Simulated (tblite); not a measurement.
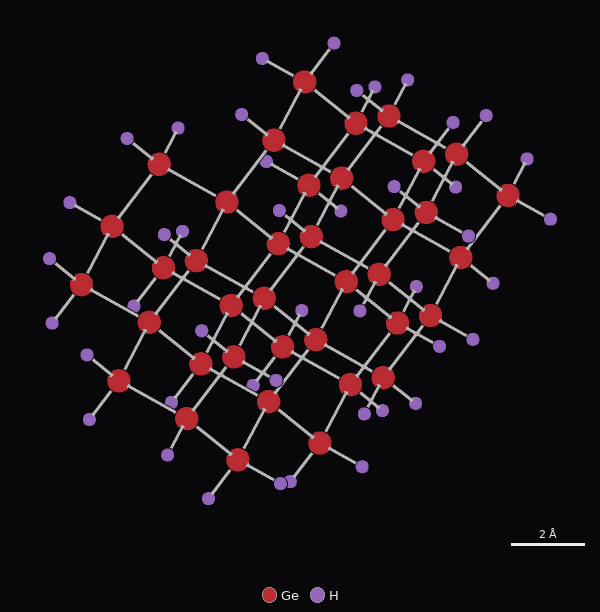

Fig. 1: The structure as given in the input (ball-and-stick view, seen at an oblique angle). Sticks mark near contacts.

**Geometry relaxation of Ge38H44 (part 1 of 2)**

The run: geometry relaxation of Ge38H44. Method and program: GFN2-xTB geometry optimisation, gas phase (tblite 0.8.0).

What the program printed:
```
step      E/eV     max force
  0   -2621.05402    0.686
  1   -2621.20576    0.561
  2   -2621.51947    0.305
  3   -2621.57052    0.306
  4   -2621.69857    0.308
  5   -2621.71562    0.284
  6   -2621.77106    0.510
  7   -2618.45661    3.363
  8   -2621.90254    1.463
  9   -2622.51641    4.091
 10   -2621.78319    0.513
 11   -2621.76472    0.367
 12   -2621.74656    0.281
 13   -2621.73951    0.304
 14   -2621.78297    0.660
 15   -2621.73881    0.297
 16   -2621.73198    0.327
 17   -2621.74291    0.265
 18   -2621.74598    0.247
 19   -2621.77813    0.482
 20   -2621.75128    0.237
 21   -2621.75695    0.227
 22   -2621.77137    0.303
 23   -2621.76828    0.256
 24   -2621.76822    0.295
 25   -2621.76707    0.278
 26   -2621.76825    0.295
 27   -2621.76828    0.295
 28   -2621.77172    0.301
 29   -2621.77703    0.296
 30   -2621.78761    0.266
 31   -2621.80304    0.269
 32   -2621.81734    0.212
 33   -2621.82577    0.121
 34   -2621.83039    0.087
 35   -2621.83577    0.100
 36   -2621.84376    0.131
 37   -2621.85101    0.126
 38   -2621.85544    0.092
 39   -2621.85845    0.067
 40   -2621.86146    0.063
 41   -2621.86492    0.086
 42   -2621.86792    0.087
 43   -2621.87008    0.066
 44   -2621.87190    0.046
 45   -2621.87379    0.052
 46   -2621.87546    0.063
 47   -2621.87664    0.063
 48   -2621.87762    0.058
 49   -2621.87876    0.043
 50   -2621.87999    0.043
 51   -2621.88100    0.038
 52   -2621.88171    0.037
 53   -2621.88226    0.034
 54   -2621.88276    0.030
 55   -2621.88315    0.028
 56   -2621.88343    0.025
 57   -2621.88367    0.019
```

Trajectory as extended XYZ (Å, eV, eV/Å), 6 of the 24 frames kept, from step=0 to step=57:
```
82
Properties=species:S:1:pos:R:3:forces:R:3 step=0 energy=-2621.05402
Ge   -4.2213    1.9820   -0.5708   -0.1890   0.4080   0.2100
Ge   -1.4005   -0.8426   -0.5761   -0.3480  -0.2020  -0.0440
Ge   -1.3921    1.9815   -3.3972   -0.2830   0.1820   0.4720
Ge   -2.8125   -2.2554   -1.9900    0.5910  -0.3300  -0.1060
Ge   -1.3983   -3.6754   -3.3948    0.2030   0.1500   0.0770
Ge   -1.4006   -0.8457    5.0862   -0.0140  -0.0160  -0.4060
Ge   -4.2261   -0.8435    2.2565    0.4930  -0.1920   0.2120
Ge   -1.3939    1.9865    2.2613    0.1080   0.2370   0.4820
Ge   -2.8091    0.5672    0.8449   -0.3680  -0.1020   0.0290
Ge   -2.8146   -2.2606    3.6759    0.2060   0.2000  -0.2110
Ge   -1.3994   -3.6754    2.2577   -0.0890   0.4510   0.2790
Ge   -1.3998    4.8108   -0.5692   -0.2730   0.2290   0.2700
Ge   -2.8152    3.3990   -1.9788    0.3600  -0.3180  -0.2250
Ge   -4.2240    4.8122    2.2571    0.1240  -0.1230  -0.1290
Ge   -2.8140    6.2324    0.8455    0.0750  -0.5000   0.0570
Ge   -2.8137    3.3989    3.6806   -0.0740   0.1970  -0.5020
Ge   -5.6404    3.4002    0.8462    0.4190  -0.0580   0.0300
Ge    5.6742    0.5659   -1.9848   -0.5450   0.1990  -0.1410
Ge    1.4312    1.9856   -0.5667    0.2630   0.4690   0.0760
Ge    4.2636   -0.8443   -0.5665    0.6290  -0.0450  -0.0860
Ge    1.4295   -0.8414   -3.3967    0.1360  -0.1210  -0.6500
Ge    4.2599    1.9853   -3.3984   -0.0650  -0.1580   0.1480
Ge    2.8497    0.5739   -4.8062    0.0900   0.1580   0.4570
Ge    2.8421   -2.2641   -1.9853   -0.1420   0.2920   0.2200
Ge    0.0177   -2.2572   -4.8119   -0.1870  -0.1600   0.5570
Ge    0.0111    0.5684   -1.9813    0.0290   0.1200  -0.3100
Ge    1.4325   -3.6719   -0.5699    0.0580  -0.6630  -0.0770
Ge    0.0166   -5.0881   -1.9826   -0.1510   0.5320  -0.1330
Ge    5.6759   -2.2594    0.8433   -0.5410  -0.1640   0.1820
Ge    1.4329   -0.8448    2.2632    0.2410   0.1080   0.4510
Ge    2.8499    0.5699    0.8442   -0.1560  -0.2220  -0.1620
Ge    2.8444   -2.2585    3.6745    0.3070  -0.1410  -0.5790
Ge    0.0162   -2.2597    0.8434   -0.0410  -0.2960   0.0740
Ge    0.0193    0.5680    3.6780   -0.3220  -0.2850   0.0300
Ge    4.2620   -3.6724    2.2565   -0.1480   0.1300  -0.1170
Ge    2.8468   -5.0865    0.8424    0.1380   0.5430   0.2030
Ge    2.8455    3.3984   -1.9879    0.1810  -0.5160  -0.1350
Ge    0.0181    3.4008    0.8427   -0.1550  -0.0990  -0.2860
H    -5.1085    1.0965   -1.4527    0.0040  -0.0370  -0.0370
H    -2.2854    1.1038   -4.2804    0.2170   0.1420  -0.1030
H    -0.5140    2.8648   -4.2778   -0.0940  -0.1580  -0.1590
H    -3.6892   -1.3820   -2.8634   -0.2360  -0.0170   0.0980
H    -3.6902   -3.1421   -1.1040   -0.1270   0.2110  -0.1180
H    -2.2780   -4.5581   -4.2834   -0.0910  -0.0470  -0.0420
H    -2.2843    0.0398    5.9745    0.1770  -0.1780   0.1020
H    -0.5158   -1.7270    5.9687   -0.1680   0.1800   0.1100
H    -5.1072   -1.7285    1.3758   -0.1280   0.2060   0.1320
H    -5.1099    0.0407    3.1454   -0.1190  -0.1470  -0.2000
H    -3.6935   -3.1427    4.5578   -0.0880  -0.0720   0.0850
H    -2.2787   -4.5569    1.3784    0.1400  -0.1450   0.0870
H    -0.5148   -4.5649    3.1462   -0.1770  -0.0500  -0.2360
H    -0.5073    5.6974   -1.4529    0.0000  -0.0090  -0.0320
H    -3.6955    4.2812   -2.8670   -0.0590   0.0810  -0.0340
H    -5.1130    5.6945    3.1401   -0.0440   0.0470   0.0180
H    -3.6944    7.1097   -0.0366    0.1140   0.1770   0.1360
H    -1.9289    7.1136    1.7292   -0.1910   0.1110  -0.1820
H    -3.6885    2.5092    4.5557    0.1250   0.1280   0.1690
H    -1.9257    4.2892    4.5569   -0.1910  -0.2130   0.0980
H    -6.5240    2.5142    1.7326   -0.0890   0.1980  -0.2030
H    -6.5250    4.2836   -0.0391   -0.1190  -0.1670   0.1740
H     6.5548    1.4535   -1.0989    0.1220  -0.1960  -0.1690
H     6.5625   -0.3144   -2.8690    0.1230   0.1580   0.1840
H     5.1458    2.8678   -4.2808    0.0560   0.0710  -0.0620
H     1.9627    1.4561   -5.6950    0.1710  -0.2100  -0.0940
H     3.7353   -0.3108   -5.6941   -0.2050   0.1640  -0.0920
H     3.7247   -3.1413   -2.8658    0.0960  -0.0860  -0.0750
H    -0.8637   -1.3733   -5.6973    0.1810  -0.1470  -0.1250
H     0.9031   -3.1448   -5.6902   -0.1550   0.1900  -0.1120
H    -0.8701   -5.9774   -1.1054    0.1750  -0.1190  -0.1320
H     0.8979   -5.9755   -2.8612   -0.1510  -0.1060   0.1750
H     6.5576   -3.1471   -0.0348    0.1350   0.1720   0.1450
H     6.5568   -1.3801    1.7312    0.1390  -0.1450  -0.1720
H     3.7315    1.4513    1.7328    0.0380   0.0510   0.0410
H     3.7300   -1.3715    4.5591   -0.2390  -0.1730   0.1010
H     1.9676   -3.1428    4.5539    0.0790   0.1390   0.1930
H     0.9079    1.4510    4.5570    0.0340   0.0650   0.0310
H     5.1420   -4.5582    3.1438    0.0490  -0.0540   0.0680
H     3.7302   -5.9701   -0.0327   -0.1690  -0.1370   0.1200
H     1.9625   -5.9758    1.7251    0.1480  -0.1130  -0.1830
H     3.7276    4.2766   -1.0979   -0.2030   0.1170  -0.1520
H     1.9614    4.2807   -2.8671    0.1140   0.1500   0.1660
H     0.8964    4.2790    1.7306    0.0460   0.0730   0.0650
82
Properties=species:S:1:pos:R:3:forces:R:3 step=5 energy=-2621.71562
Ge   -4.2373    2.0301   -0.5648    0.1060   0.0420   0.0560
Ge   -1.4319   -0.8569   -0.5737    0.1500   0.1080   0.0740
Ge   -1.4041    1.9885   -3.3499    0.0970  -0.0490   0.2090
Ge   -2.7635   -2.2893   -2.0144    0.0110   0.0900   0.0960
Ge   -1.3943   -3.6794   -3.4070   -0.0350   0.0270  -0.0090
Ge   -1.4030   -0.8638    5.0503    0.0170   0.0000  -0.0280
Ge   -4.1707   -0.8713    2.2801    0.0860   0.0570  -0.0070
Ge   -1.3788    1.9986    2.3086   -0.0320  -0.0790  -0.0780
Ge   -2.8538    0.5759    0.8654    0.1100   0.0820   0.0590
Ge   -2.8030   -2.2545    3.6794    0.0330  -0.0340  -0.0520
Ge   -1.4112   -3.6326    2.2815    0.1340   0.0520  -0.0850
Ge   -1.4370    4.8262   -0.5537   -0.0630  -0.0780   0.0630
Ge   -2.7937    3.3890   -1.9899    0.0270  -0.0660   0.0160
Ge   -4.2277    4.8101    2.2448    0.0080  -0.0200   0.0290
Ge   -2.8237    6.1913    0.8599   -0.0080  -0.0470   0.0000
Ge   -2.8340    3.4197    3.6403    0.0580  -0.0610  -0.0410
Ge   -5.6049    3.4041    0.8599    0.0340  -0.0130  -0.0270
Ge    5.6250    0.5964   -2.0099   -0.0530   0.0160  -0.0170
Ge    1.4566    2.0377   -0.5644   -0.0930  -0.0750  -0.0500
Ge    4.3395   -0.8436   -0.5823   -0.1380   0.0090  -0.0600
Ge    1.4514   -0.8561   -3.4769    0.0510   0.0160   0.2050
Ge    4.2647    1.9866   -3.4026   -0.0470   0.0490   0.0010
Ge    2.8630    0.6033   -4.7665   -0.0110  -0.0060   0.0200
Ge    2.8239   -2.2249   -1.9579   -0.0980   0.0670   0.0130
Ge   -0.0099   -2.2755   -4.7696    0.0410   0.0380   0.0060
Ge    0.0356    0.5781   -2.0165    0.1260  -0.0680   0.0390
Ge    1.4369   -3.7386   -0.5774    0.0180   0.2830  -0.0220
Ge   -0.0038   -5.0447   -2.0102    0.0230   0.0380   0.0230
Ge    5.6356   -2.2862    0.8664   -0.0170   0.0470  -0.0530
Ge    1.4490   -0.8383    2.3123   -0.0860  -0.0470  -0.1380
Ge    2.8463    0.5332    0.8163   -0.0110  -0.0730  -0.0690
Ge    2.8770   -2.2798    3.6163   -0.0960   0.0670  -0.0510
Ge    0.0420   -2.2984    0.8482    0.1100   0.0490  -0.0190
Ge   -0.0087    0.5457    3.6915   -0.0330  -0.0450  -0.1180
Ge    4.2653   -3.6772    2.2619    0.0030   0.0280  -0.0170
Ge    2.8752   -5.0446    0.8610   -0.0440   0.0260  -0.0450
Ge    2.8693    3.3594   -2.0135   -0.0470   0.0130   0.0370
Ge   -0.0040    3.4009    0.8217   -0.0530  -0.1000  -0.0090
H    -5.0997    1.1071   -1.4462    0.0130   0.0690   0.0080
H    -2.2400    1.1415   -4.2974    0.0330   0.0410  -0.0740
H    -0.5493    2.8259   -4.2995   -0.0460  -0.0100  -0.0810
H    -3.7084   -1.4123   -2.8240   -0.0320  -0.0460   0.0050
H    -3.7061   -3.0991   -1.1375   -0.0450  -0.0130  -0.0410
H    -2.2816   -4.5572   -4.2796   -0.0690  -0.1050  -0.0800
H    -2.2471    0.0000    5.9881   -0.0150  -0.0170   0.0410
H    -0.5573   -1.6824    5.9808    0.0250  -0.0120   0.1010
H    -5.1222   -1.6787    1.4155   -0.0510   0.0350   0.0340
H    -5.1246    0.0011    3.1005   -0.0380  -0.0450  -0.0210
H    -3.6940   -3.1340    4.5564   -0.0680   0.0070   0.0530
H    -2.2414   -4.5654    1.4149   -0.0300   0.0020   0.0450
H    -0.5553   -4.5698    3.1036   -0.0300  -0.0380   0.0480
H    -0.5170    5.6949   -1.4501   -0.0490   0.0200   0.0030
H    -3.6882    4.2804   -2.8649    0.0330   0.0010  -0.0370
H    -5.1084    5.6938    3.1283   -0.0280   0.0600  -0.0150
H    -3.6569    7.1285    0.0042   -0.0040   0.0790   0.0010
H    -1.9708    7.1281    1.6870   -0.0040   0.0580  -0.0140
H    -3.6505    2.5516    4.5685   -0.0290   0.0060   0.0410
H    -1.9704    4.2489    4.5697   -0.0340   0.0500   0.0430
H    -6.5341    2.5570    1.6866   -0.0660  -0.0210   0.0020
H    -6.5394    4.2455    0.0043   -0.0750   0.0390   0.0100
H     6.5693    1.4077   -1.1422    0.0720  -0.0080  -0.0140
H     6.5743   -0.2709   -2.8233    0.0680   0.0080   0.0060
H     5.1485    2.8662   -4.2808    0.1000   0.0200  -0.0630
H     2.0049    1.4092   -5.7035   -0.0210   0.0220  -0.0780
H     3.6933   -0.2693   -5.7044    0.0380   0.0220  -0.0580
H     3.7207   -3.1369   -2.8545   -0.1050   0.0750   0.1520
H    -0.8199   -1.4157   -5.7059   -0.0350   0.0080  -0.0710
H     0.8595   -3.1045   -5.7007   -0.0230  -0.0600  -0.0740
H    -0.8298   -5.9890   -1.1423   -0.0110  -0.0550  -0.0230
H     0.8553   -5.9851   -2.8185    0.0060  -0.1040  -0.0220
H     6.5699   -3.1078    0.0109    0.0850  -0.0750   0.0390
H     6.5706   -1.4229    1.6931    0.0560  -0.0430   0.0520
H     3.7223    1.4430    1.7250   -0.0670  -0.1000  -0.0640
H     3.6812   -1.4175    4.5745   -0.0030  -0.0650   0.0850
H     2.0050   -3.1011    4.5726    0.0690   0.0080   0.0450
H     0.8934    1.4456    4.5529   -0.0550  -0.0160   0.0370
H     5.1392   -4.5576    3.1476    0.0600  -0.0750   0.1060
H     3.6872   -5.9815    0.0104    0.0530  -0.1160   0.0180
H     2.0027   -5.9881    1.6882    0.0460  -0.0500   0.0420
H     3.6867    4.2892   -1.1393    0.0600   0.0490  -0.0310
H     1.9992    4.2911   -2.8242   -0.0030   0.0420  -0.0350
H     0.8879    4.2799    1.7227   -0.0550   0.0070  -0.0740
82
Properties=species:S:1:pos:R:3:forces:R:3 step=12 energy=-2621.74656
Ge   -4.2387    2.0297   -0.5601    0.1370   0.0380   0.0150
Ge   -1.4229   -0.8490   -0.5677    0.0290   0.0400   0.0470
Ge   -1.4023    1.9837   -3.3493    0.0930   0.0140   0.1860
Ge   -2.7616   -2.2818   -2.0048   -0.0080   0.0430   0.0300
Ge   -1.4032   -3.6786   -3.4102   -0.0320  -0.0210  -0.0160
Ge   -1.4035   -0.8661    5.0561   -0.0240   0.0130   0.0020
Ge   -4.1711   -0.8711    2.2792    0.0690   0.0280   0.0470
Ge   -1.3855    1.9969    2.3016    0.0570  -0.0620   0.0630
Ge   -2.8424    0.5760    0.8664   -0.0550   0.0750   0.0000
Ge   -2.8036   -2.2633    3.6844    0.0520  -0.0370  -0.0810
Ge   -1.4037   -3.6387    2.2749    0.0600   0.1560  -0.0210
Ge   -1.4415    4.8276   -0.5476    0.0040  -0.0530  -0.0130
Ge   -2.8008    3.3965   -1.9896    0.0980  -0.1270   0.0160
Ge   -4.2317    4.8100    2.2507    0.0070   0.0050   0.0080
Ge   -2.8273    6.1948    0.8619   -0.0420  -0.0010   0.0150
Ge   -2.8318    3.4180    3.6420    0.0120  -0.0070  -0.0380
Ge   -5.6080    3.4050    0.8591   -0.0290   0.0280  -0.0140
Ge    5.6292    0.6022   -2.0140   -0.0120   0.0160  -0.0470
Ge    1.4566    2.0322   -0.5626   -0.0500   0.0180  -0.0090
Ge    4.3375   -0.8376   -0.5869   -0.0210  -0.0210  -0.0010
Ge    1.4500   -0.8544   -3.4858    0.0480   0.0190   0.2450
Ge    4.2644    1.9977   -3.4093   -0.0090   0.0390   0.0120
Ge    2.8652    0.6057   -4.7726    0.0270  -0.0120  -0.0240
Ge    2.8339   -2.2218   -1.9628   -0.2470   0.0930   0.0960
Ge   -0.0093   -2.2757   -4.7746   -0.0060  -0.0370  -0.0410
Ge    0.0388    0.5690   -1.9954    0.1300  -0.0260  -0.1690
Ge    1.4338   -3.7370   -0.5827    0.0970   0.2150  -0.0290
Ge   -0.0045   -5.0467   -2.0120   -0.0330  -0.0240  -0.0250
Ge    5.6434   -2.2828    0.8630   -0.0600  -0.0050  -0.0030
Ge    1.4536   -0.8407    2.2911   -0.1020   0.0450   0.0610
Ge    2.8475    0.5376    0.8127   -0.0080  -0.1080  -0.1140
Ge    2.8761   -2.2766    3.6184   -0.0390  -0.0160  -0.0460
Ge    0.0409   -2.2853    0.8389    0.0780  -0.1000   0.0190
Ge   -0.0058    0.5462    3.6981   -0.0300  -0.1010  -0.1900
Ge    4.2724   -3.6832    2.2644    0.0070   0.0280  -0.0120
Ge    2.8741   -5.0486    0.8574   -0.0230   0.0050   0.0190
Ge    2.8677    3.3666   -2.0104   -0.0210  -0.0360   0.0140
Ge   -0.0052    3.3993    0.8285   -0.0810  -0.0580  -0.1100
H    -5.0983    1.1145   -1.4460   -0.0130   0.0360   0.0050
H    -2.2342    1.1464   -4.3062    0.0070   0.0030  -0.0580
H    -0.5546    2.8221   -4.3084   -0.0400  -0.0280  -0.0240
H    -3.7125   -1.4169   -2.8227   -0.0170  -0.0300   0.0190
H    -3.7114   -3.0998   -1.1418   -0.0270   0.0010  -0.0220
H    -2.2885   -4.5676   -4.2868   -0.0320  -0.0400  -0.0330
H    -2.2486   -0.0025    5.9933    0.0060  -0.0290   0.0270
H    -0.5555   -1.6822    5.9927    0.0170  -0.0120   0.0890
H    -5.1285   -1.6733    1.4188   -0.0410   0.0140   0.0050
H    -5.1297   -0.0029    3.0969   -0.0200  -0.0260  -0.0160
H    -3.7034   -3.1324    4.5633   -0.0570  -0.0060   0.0510
H    -2.2463   -4.5667    1.4184   -0.0220  -0.0330   0.0180
H    -0.5588   -4.5748    3.1095   -0.0070  -0.0580   0.0260
H    -0.5240    5.6965   -1.4488   -0.0650  -0.0040   0.0390
H    -3.6845    4.2821   -2.8716   -0.0220   0.0460  -0.0560
H    -5.1122    5.7018    3.1260   -0.0340   0.0500   0.0020
H    -3.6559    7.1376    0.0047    0.0010   0.0530   0.0160
H    -1.9716    7.1349    1.6844   -0.0080   0.0480  -0.0020
H    -3.6531    2.5528    4.5723   -0.0180   0.0110   0.0430
H    -1.9747    4.2541    4.5739   -0.0340   0.0230   0.0380
H    -6.5409    2.5558    1.6850   -0.0570  -0.0090   0.0040
H    -6.5473    4.2490    0.0065   -0.0410   0.0100   0.0300
H     6.5783    1.4058   -1.1438    0.0590   0.0080  -0.0130
H     6.5822   -0.2698   -2.8211    0.0410   0.0250   0.0040
H     5.1604    2.8675   -4.2878    0.0750   0.0290  -0.0590
H     2.0040    1.4098   -5.7124   -0.0110   0.0280  -0.0800
H     3.6976   -0.2664   -5.7109    0.0140   0.0420  -0.0380
H     3.7140   -3.1346   -2.8385    0.0250  -0.0230   0.0230
H    -0.8227   -1.4158   -5.7139   -0.0190  -0.0020  -0.0630
H     0.8557   -3.1108   -5.7088   -0.0400  -0.0220  -0.0500
H    -0.8304   -5.9954   -1.1454    0.0070  -0.0220  -0.0310
H     0.8546   -5.9960   -2.8188   -0.0120  -0.0620  -0.0090
H     6.5803   -3.1165    0.0164    0.0780  -0.0380   0.0300
H     6.5783   -1.4279    1.6995    0.0620  -0.0300   0.0270
H     3.7168    1.4338    1.7207   -0.0100  -0.0280  -0.0040
H     3.6794   -1.4247    4.5849    0.0070  -0.0250   0.0640
H     2.0118   -3.0995    4.5786    0.0390   0.0140   0.0170
H     0.8879    1.4465    4.5587   -0.0110   0.0180   0.0640
H     5.1443   -4.5651    3.1593    0.0390  -0.0470   0.0590
H     3.6919   -5.9948    0.0133    0.0270  -0.0830   0.0170
H     2.0089   -5.9947    1.6927    0.0500  -0.0250   0.0070
H     3.6937    4.2949   -1.1424    0.0400   0.0610  -0.0260
H     1.9993    4.2958   -2.8273   -0.0020   0.0590  -0.0220
H     0.8836    4.2826    1.7161   -0.0090   0.0380  -0.0070
```

Time and hardware: the GFN2-xTB geometry optimisation behind this (82 atoms in its input) took 3.1 min on one thread of Arm Neoverse N1, with a peak memory of 0.16 GiB. The host was shared with other jobs, which can slow a run.
